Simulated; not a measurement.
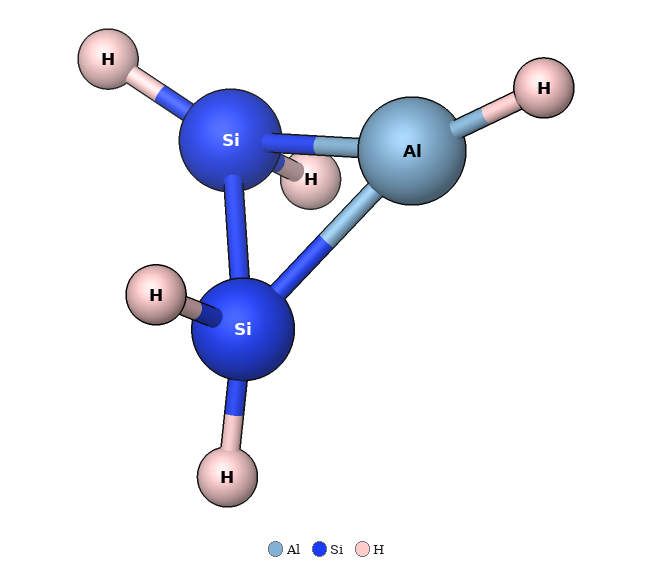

Computed geometry: PBE0-D4/def2-TZVP optimisation. No frequency run is at hand to confirm it as a minimum. Method: RKS PBE-D4/def2-TZVPP.

Computed properties:

The species is AlH5Si2 (`[AlH]1[SiH2][SiH2]1`).
- dispersion correction: −17.3 kJ/mol

The PBE-D4/def2-TZVPP run behind this (8 atoms in its input) took 1.7 s of wall time on 2 threads of Arm Neoverse V2. The host was shared with other jobs. The program was a development build.
